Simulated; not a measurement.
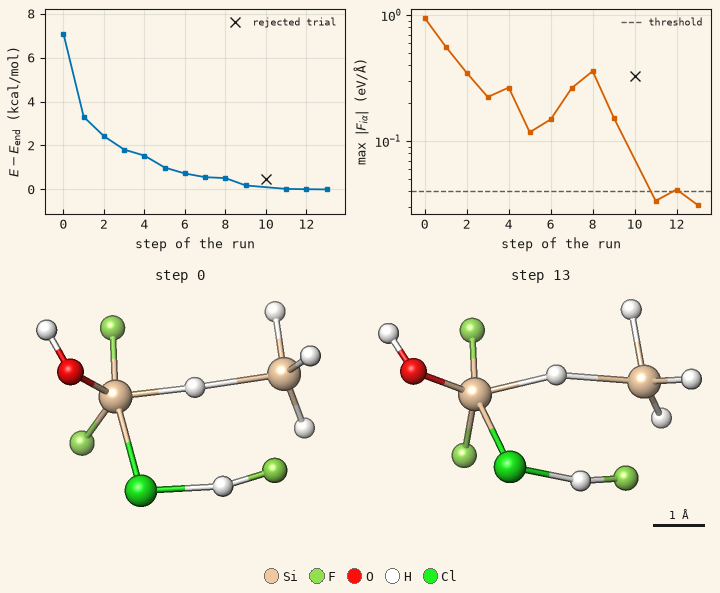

First and last geometry of a constrained relaxation of Si₂H₆OClF₃, with the history of the run. Style: ball-and-stick. Shown at a tilt.

The reaction that was planned forms Si1–Cl7, H6–F9, Si2–H8 and breaks Si1–Si2, H6–Cl7, H8–F9 (atoms numbered from 1 in input order).

Level of theory: RKS PBE0-D4/def2-SVP.

Input
```yaml
crystal:
  periodic: [false, false, false]
  atoms:
    - {symbol: Si, position_ang: [-0.994600, 0.964700, -0.330600]}
    - {symbol: Si, position_ang: [1.030000, -1.742800, -0.199000]}
    - {symbol: F, position_ang: [-1.261800, 0.409700, -1.853500]}
    - {symbol: F, position_ang: [-2.495100, 0.674900, 0.148500]}
    - {symbol: O, position_ang: [-0.544000, 2.475300, -0.670900]}
    - {symbol: H, position_ang: [0.603600, 0.108300, 2.029600]}
    - {symbol: Cl, position_ang: [-0.389100, 1.380000, 1.826300]}
    - {symbol: H, position_ang: [0.022600, -0.240700, -0.217800]}
    - {symbol: F, position_ang: [1.200100, -0.799600, 1.874900]}
    - {symbol: H, position_ang: [2.388900, -1.240400, -0.130100]}
    - {symbol: H, position_ang: [0.337300, -2.661000, 0.682300]}
    - {symbol: H, position_ang: [0.743600, -2.120100, -1.592800]}
    - {symbol: H, position_ang: [-0.641500, 2.791900, -1.566800]}
basis:
  gaussian: {orbitals: def2-SVP}
hamiltonian: {xc: pbe0, dispersion: d4}
relax: {f_tol: 0.04, max_steps: 150, escape_saddle: false, constraints: [{distance: [0, 6]}, {distance: [5, 8]}, {distance: [1, 7]}, {distance: [0, 1]}, {distance: [5, 6]}, {distance: [7, 8]}]}
```

Command:
```bash
dft run in.yaml --threads 4 --pin off --events-out ev --progress --plain --max-ram 66560MiB --backend cpu
```

Q: Did the run converge, and what did it change?

A: It converged. The atom that moves furthest after the best rigid fit is Cl7 (0.74 Å). By element the largest moves are Cl 0.74 Å, H 0.63 Å, F 0.58 Å, O 0.36 Å, Si 0.16 Å. Among the contacts that change: Si2–F9 2.285 → 2.050 Å, Si1–H8 1.581 → 1.654 Å, Si2–H10 1.450 → 1.483 Å, Si2–H12 1.472 → 1.502 Å. Bond angles that change, for instance: Si1–H8–Si2 172.8° → 155.4°, H8–Si2–H12 95.4° → 80.7°, H8–Si2–H11 105.4° → 119.1°. The energy falls by 7.09 kcal/mol in 12 accepted moves (13 points after the start). The largest force component left free by the constraints goes from 0.95 to 0.031 eV/Å. The line search rejected the trial step at point 10 of the run, counted from 0.

The PBE0-D4/def2-SVP run behind this (13 atoms in its input) needed 37 s of wall time on 4 threads of AMD EPYC 7R13. The host was shared, and the program was a development build.
